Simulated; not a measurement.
# Atomic calculation for Rn³⁺

System: the Rn³⁺ ion in the configuration [Xe] 4f14 5d9.75 6s2 6p3 7p0.25 (5d: 5 up, 4.75 down, 6p: 3 up, 0 down, 7p: 0.25 up, 0 down).
Method: non-relativistic Kohn-Sham, Wu-Cohen GGA, spin-polarised, spherical densities, point nucleus (the in-house radial solver).

### The input
```
Z 86
configuration [Xe] 4f14 5d9.75 6s2 6p3 7p0.25
relativity non-relativistic
functional wc,pbe
spin polarised
nucleus point
```

Energies in input and log are in hartree, lengths in bohr.

Hardware: 1 CPU thread, shared host.

Launched within a batch (the task file carries these settings):
```bash
python <driver script> task.json out
```

### Log
```
1s      1   1.0000       -3207.86435784
2s      1   1.0000        -548.07665213
2p      1   3.0000        -528.93454523
3s      1   1.0000        -134.67599162
3p      1   3.0000        -125.45244243
3d      1   5.0000        -108.20523990
4s      1   1.0000         -32.52036674
4p      1   3.0000         -28.38403530
4d      1   5.0000         -20.70719918
4f      1   7.0000         -10.19522544
5s      1   1.0000          -7.12889614
5p      1   3.0000          -5.64222649
5d      1   5.0000          -3.13109811
6s      1   1.0000          -1.73162212
6p      1   3.0000          -1.34117118
7p      1   0.2500          -0.53415133
1s      2   1.0000       -3207.86125296
2s      2   1.0000        -548.07383180
2p      2   3.0000        -528.93103443
3s      2   1.0000        -134.67353103
3p      2   3.0000        -125.44958574
3d      2   5.0000        -108.20214361
4s      2   1.0000         -32.51576612
4p      2   3.0000         -28.37910946
4d      2   5.0000         -20.70186444
4f      2   7.0000         -10.18957300
5s      2   1.0000          -7.11133414
5p      2   3.0000          -5.62358953
5d      2   4.7500          -3.10591272
6s      2   1.0000          -1.63991720
6p      2   0.0000          -1.24424990
7p      2   0.0000          -0.48510075
Etot -21866.73481987424
Ekin 21862.033776340984
Encl -51868.176455401495
Eh 8528.484669237747
Exc -389.0768100514747
err 9.265757870282018e-10
it 15
```

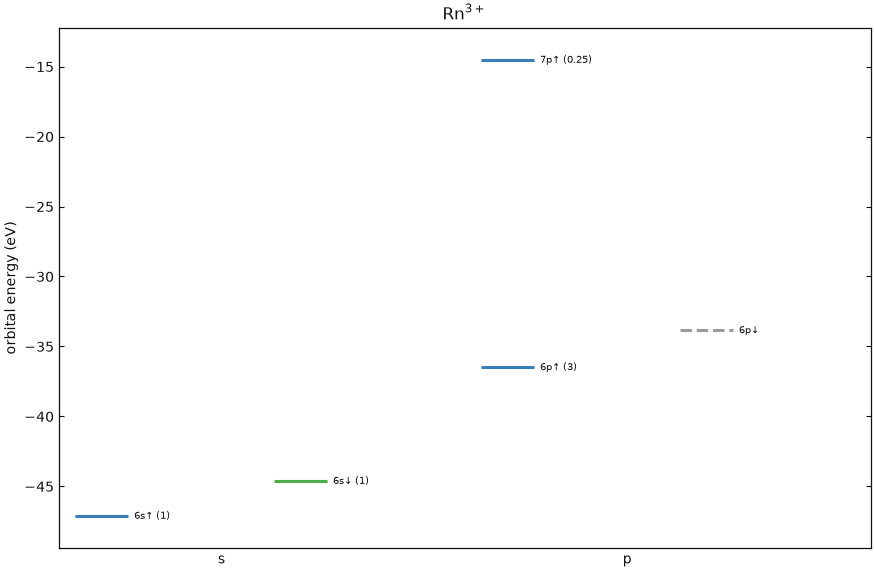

*The outer levels are drawn (occupations in brackets, up spins at the left of each column and down spins at the right, empty levels dashed).*

The highest occupied level is 7p up at −14.5 eV. From the top down the occupied levels run 7p up (−14.5 eV), 6p up (−36.5 eV), 6s down (−44.6 eV), 6s up (−47.1 eV). The lowest empty level drawn is 6p down at −33.9 eV. The largest exchange splitting (down less up) among the shells drawn in both spins is that of 6p, 2.64 eV. The order isn't aufbau: the empty 6p down level lies under the highest occupied one.

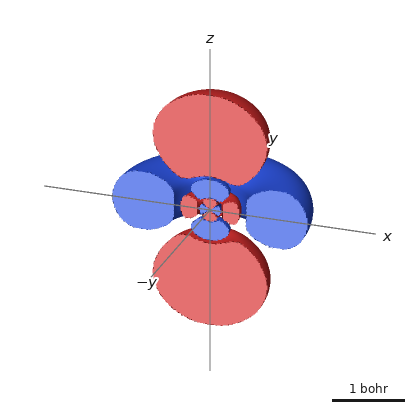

*The 5d(z²) orbital of up spin. The surface of constant |ψ| that holds about 85 % of the electron is drawn, red where ψ is positive and blue where it is negative, with the half in front of the xz plane cut away and the cut face painted. The radial function comes from the spherical calculation and is multiplied by a real spherical harmonic; the overall sign is chosen so that the largest lobe of P(r) is positive.*

It has two nodal cones about z and 2 radial nodes, at r = 0.174 and 0.482 bohr. The outermost maximum of P² lies at 0.928 bohr, ⟨r⟩ = 1.06 bohr, 90 % of the charge lies within 1.55 bohr, and the eigenvalue is −85.2 eV, with 5 electrons in the shell for this spin.

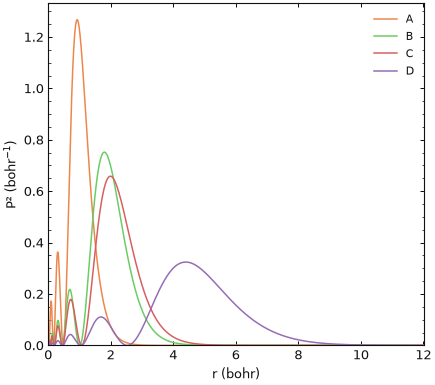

*The radial probability densities P² of 6s up, 6p up, 7p up and 5d up.*

A is 5d up; B is 6s up; C is 6p up; D is 7p up. 5d up: outer maximum at 0.928 bohr, ⟨r⟩ = 1.06 bohr, 2 nodes, eigenvalue −85.2 eV; 6s up: outer maximum at 1.80 bohr, ⟨r⟩ = 1.95 bohr, 5 nodes, eigenvalue −47.1 eV; 6p up: outer maximum at 1.99 bohr, ⟨r⟩ = 2.18 bohr, 4 nodes, eigenvalue −36.5 eV; 7p up: outer maximum at 4.40 bohr, ⟨r⟩ = 4.62 bohr, 5 nodes, eigenvalue −14.5 eV. The innermost lobes are too small to be seen at this scale.

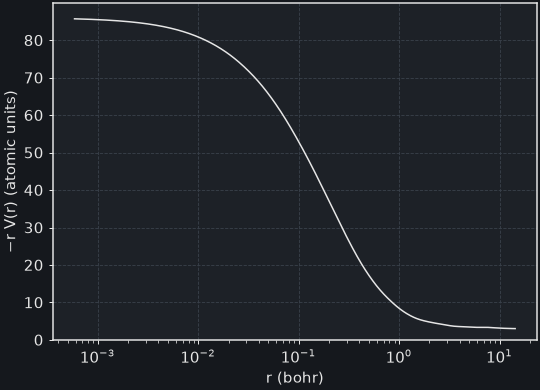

*The screened charge −r V(r) of the Kohn-Sham potential of spin up.*

Close to the nucleus it reaches 85.7, near the nuclear charge 86. It falls through 44.5, midway between the nuclear and the ionic charge, at r = 0.15 bohr, and stands at 3.02 at the end of the plot (r = 14 bohr); the net charge is +3. The exact potential would level off one unit above the net charge.

### Summary

| quantity | value |
| --- | --- |
| outcome | converged |
| total energy | −21866.7348 hartree |
| kinetic energy | 21862.0338 hartree |
| electron–nucleus energy | −51868.1765 hartree |
| Hartree energy | 8528.4847 hartree |
| exchange–correlation energy | −389.076810 hartree |
| radius at density 0.001 e/bohr³ | 3.99 bohr |
| SCF iterations | 15 |

### Remarks

Relativity is left out, which matters for an atom this heavy.

The run behind this took 0.25 s of wall time on one thread (processor not recorded).
